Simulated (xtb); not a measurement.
# GFN0-xTB run of CH11GeNSi2 (SMILES [NH2][GeH2][SiH2]C[SiH3])

What is the energy change on altering one bond length of CH11GeNSi2 at GFN0-xTB? 

The results are computed with xtb 6.7.1.

19 further runs of the same task are left out: 19 set aside as unsound or not needed.

### 1 The molecule

CH11GeNSi2 has 16 atoms, charge 0, and is taken as a singlet. As SMILES, `[NH2][GeH2][SiH2]C[SiH3]`. Geometry: a GFN2-xTB relaxation, a rough one for these elements and not checked as a minimum. This is one conformer, not always the lowest.

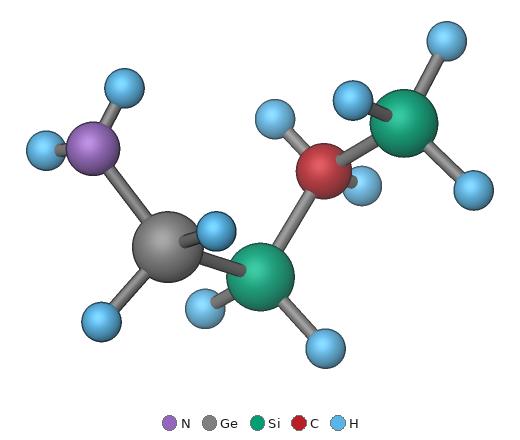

Viewed from a chosen angle; nitrogen purple, germanium grey, silicon teal, carbon red, hydrogen blue.

### 2 Energy and forces at GFN0-xTB

The input, .CHRG:

```
0
```

The input, .UHF:

```
0
```

The input, in.coord:

```
$coord angs
    -1.6958300    -1.2593500    -1.7741300  N
    -0.1066900    -1.6872100    -0.9722300  Ge
     1.3927300     0.0661800    -0.5101500  Si
     0.5111100     1.4882900     0.3956800  C
    -0.2179300     1.0265100     2.0892800  Si
    -1.6165700    -0.8352500    -2.6893700  H
    -2.3132300    -0.6763400    -1.2250900  H
     0.4430500    -2.7242600    -1.9287600  H
    -0.5666500    -2.4972400     0.2185700  H
     1.9642600     0.5868900    -1.7643700  H
     2.5094800    -0.4111300     0.3093800  H
     1.2111800     2.3134000     0.5234100  H
    -0.2906600     1.8693400    -0.2391400  H
     0.8607200     0.5973900     2.9818100  H
    -0.8902900     2.1977400     2.6630100  H
    -1.1946600    -0.0549700     1.9221100  H
$end
```

Launch:

```sh
$ xtb in.coord --gfn 0 --grad -P 1 > xtb.out
```

Standard output:

```text
* xtb version 6.7.1
[...]
          :  # basis functions                  60          :
[...]
          :  # electrons                        32          :
[...]
 Zeroth order Hamiltonian       ...        0 min,  0.001 sec ( 13.970%)
[...]
         ::                     SUMMARY                     ::
         :::::::::::::::::::::::::::::::::::::::::::::::::::::
         :: total energy             -16.913854757168 Eh    ::
         :: gradient norm              0.024866707243 Eh/a0 ::
         :: HOMO-LUMO gap              4.299159386805 eV    ::
         ::.................................................::
         :: H0 energy                -16.864594119242 Eh    ::
         :: repulsion energy           0.188813494962 Eh    ::
         :: electrostat energy        -0.233087290492 Eh    ::
         :: -> Gsolv                   0.000000000000 Eh    ::
         ::    -> Gsasa                0.000000000000 Eh    ::
         ::    -> Gshift               0.000000000000 Eh    ::
         :: dispersion energy         -0.004986842396 Eh    ::
         :: short-range corr.         -0.000000000000 Eh    ::
         :: add. restraining           0.000000000000 Eh    ::
         :: total charge              -0.000000000000 e     ::
         :::::::::::::::::::::::::::::::::::::::::::::::::::::
[...]
        16        2.0000           -0.4091168             -11.1326 (HOMO)
        17                         -0.2511256              -6.8335 (LUMO)
[...]
     #   Z          covCN         q      C6AA      α(0)
     1   7          2.552    -1.293    68.600    12.398
     2  32          3.635     0.651   173.798    23.532
     3  14          3.688     0.410   140.557    21.919
     4   6          3.598    -0.695    44.006     9.695
     5  14          3.676     0.520   136.815    21.631
     6   1          0.861     0.402     0.475     1.080
     7   1          0.861     0.404     0.471     1.075
     8   1          0.935    -0.096     5.415     3.638
     9   1          0.935    -0.094     5.347     3.615
    10   1          0.915    -0.107     5.816     3.772
    11   1          0.918    -0.116     6.163     3.883
    12   1          0.925     0.178     1.220     1.727
    13   1          0.924     0.169     1.271     1.763
    14   1          0.918    -0.112     5.995     3.829
[...]
     #   Z sym  total        # sym  WBO       # sym  WBO       # sym  WBO
 ---------------------------------------------------------------------------
     1   7      3.024 --     2      1.039     7      0.947     6      0.946
     2  32      3.910 --     1      1.039     9      0.882     8      0.881
                             3      0.874
     3  14      3.814 --     4      0.941     2      0.874    11      0.843
                            10      0.836
     4   6      3.828 --     5      0.957     3      0.941    12      0.922
                            13      0.919
     5  14      3.774 --     4      0.957    15      0.890    14      0.887
                            16      0.869
     6   1      0.971 --     1      0.946
     7   1      0.971 --     1      0.947
     8   1      0.968 --     2      0.881
     9   1      0.970 --     2      0.882
[...]
          | TOTAL ENERGY              -16.913854757168 Eh   |
          | GRADIENT NORM               0.024866707243 Eh/α |
          | HOMO-LUMO GAP               4.299159386805 eV   |
           -------------------------------------------------
[...]
```

Standard error:

```text
normal termination of xtb
```

It took 0.025 s on 1 thread of Arm Neoverse V2, shared host.

### 3 The distorted shape

The input, detailed.inp:

```
$chrg 0
$spin 0
$end
```

The input, struc.xyz:

```xyz
16
CH11GeNSi2
N     -1.920718    -1.522329    -1.843434
Ge    -0.331578    -1.950189    -1.041534
Si     1.392730     0.066180    -0.510150
C      0.511110     1.488290     0.395680
Si    -0.217930     1.026510     2.089280
H     -1.841458    -1.098229    -2.758674
H     -2.538118    -0.939319    -1.294394
H      0.218162    -2.987239    -1.998064
H     -0.791538    -2.760219     0.149266
H      1.964260     0.586890    -1.764370
H      2.509480    -0.411130     0.309380
H      1.211180     2.313400     0.523410
H     -0.290660     1.869340    -0.239140
H      0.860720     0.597390     2.981810
H     -0.890290     2.197740     2.663010
H     -1.194660    -0.054970     1.922110
```

Launch:

```sh
$ xtb struc.xyz --json --grad --gfn 0 --input detailed.inp --parallel 1 | tee struc.out
```

Standard output:

```text
* xtb version 6.7.1
[...]
          :  # basis functions                  60          :
[...]
          :  # electrons                        32          :
[...]
 Zeroth order Hamiltonian       ...        0 min,  0.001 sec ( 12.730%)
[...]
         ::                     SUMMARY                     ::
         :::::::::::::::::::::::::::::::::::::::::::::::::::::
         :: total energy             -16.898556069556 Eh    ::
         :: gradient norm              0.065972988959 Eh/a0 ::
         :: HOMO-LUMO gap              3.805870787385 eV    ::
         ::.................................................::
         :: H0 energy                -16.839102283075 Eh    ::
         :: repulsion energy           0.179945726722 Eh    ::
         :: electrostat energy        -0.234568892475 Eh    ::
         :: -> Gsolv                   0.000000000000 Eh    ::
         ::    -> Gsasa                0.000000000000 Eh    ::
         ::    -> Gshift               0.000000000000 Eh    ::
         :: dispersion energy         -0.004830620727 Eh    ::
         :: short-range corr.         -0.000000000000 Eh    ::
         :: add. restraining           0.000000000000 Eh    ::
         :: total charge               0.000000000000 e     ::
         :::::::::::::::::::::::::::::::::::::::::::::::::::::
[...]
        16        2.0000           -0.4008917             -10.9088 (HOMO)
        17                         -0.2610285              -7.1029 (LUMO)
[...]
     #   Z          covCN         q      C6AA      α(0)
     1   7          2.552    -1.293    68.604    12.399
     2  32          3.371     0.653   181.745    24.509
     3  14          3.424     0.431   146.182    22.852
     4   6          3.598    -0.699    44.202     9.716
     5  14          3.676     0.521   136.788    21.629
     6   1          0.861     0.401     0.477     1.082
     7   1          0.861     0.403     0.473     1.078
     8   1          0.935    -0.096     5.434     3.645
     9   1          0.935    -0.094     5.365     3.622
    10   1          0.915    -0.112     5.990     3.828
    11   1          0.918    -0.119     6.270     3.916
    12   1          0.925     0.177     1.221     1.728
    13   1          0.924     0.167     1.280     1.769
    14   1          0.918    -0.113     6.047     3.846
[...]
     #   Z sym  total        # sym  WBO       # sym  WBO       # sym  WBO
 ---------------------------------------------------------------------------
     1   7      3.039 --     2      1.050     7      0.946     6      0.946
     2  32      3.778 --     1      1.050     9      0.885     8      0.885
                             3      0.760
     3  14      3.732 --     4      0.943    11      0.855    10      0.849
                             2      0.760
     4   6      3.833 --     5      0.959     3      0.943    12      0.921
                            13      0.920
     5  14      3.783 --     4      0.959    15      0.890    14      0.888
                            16      0.872
     6   1      0.971 --     1      0.946
     7   1      0.971 --     1      0.946
     8   1      0.971 --     2      0.885
     9   1      0.973 --     2      0.885
[...]
          | TOTAL ENERGY              -16.898556069556 Eh   |
          | GRADIENT NORM               0.065972988959 Eh/α |
          | HOMO-LUMO GAP               3.805870787385 eV   |
           -------------------------------------------------
[...]
```

Standard error:

```text
normal termination of xtb
```

Run time: 0.026 s. Hardware: 1 thread of Arm Neoverse V2, shared host.

### 4 Outcome

Level: GFN0-xTB.

| quantity | value |
| --- | --- |
| first shape: total energy | -16.91385 Eh |
| first shape: dipole moment | 3.23 D |
| first shape: HOMO energy | -11.13 eV |
| first shape: LUMO energy | -6.83 eV |
| first shape: HOMO–LUMO gap | 4.30 eV |
| first shape: dispersion energy | -13.09 kJ/mol |
| first shape: largest force on an atom | 0.854 eV/Å |
| first shape: mean polarisability (D4 model) | 121.2 bohr³ |
| distorted shape: total energy | -16.89856 Eh |
| distorted shape: dipole moment | 4.28 D |
| distorted shape: HOMO energy | -10.91 eV |
| distorted shape: LUMO energy | -7.10 eV |
| distorted shape: HOMO–LUMO gap | 3.81 eV |
| distorted shape: dispersion energy | -12.68 kJ/mol |
| distorted shape: largest force on an atom | 2.922 eV/Å |
| distorted shape: mean polarisability (D4 model) | 123.3 bohr³ |
| energy change with the Ge2–Si3 bond stretched from 2.353 to 2.706 Å | 0.416 eV |

In words: With the Ge2–Si3 bond stretched from 2.353 to 2.706 Å the energy rises by 0.42 eV (9.6 kcal/mol). The first shape isn't relaxed at this level, so the change isn't measured from a minimum. The largest force (first shape) is 0.85 eV/Å: the shape isn't a stationary point for this species at this level.
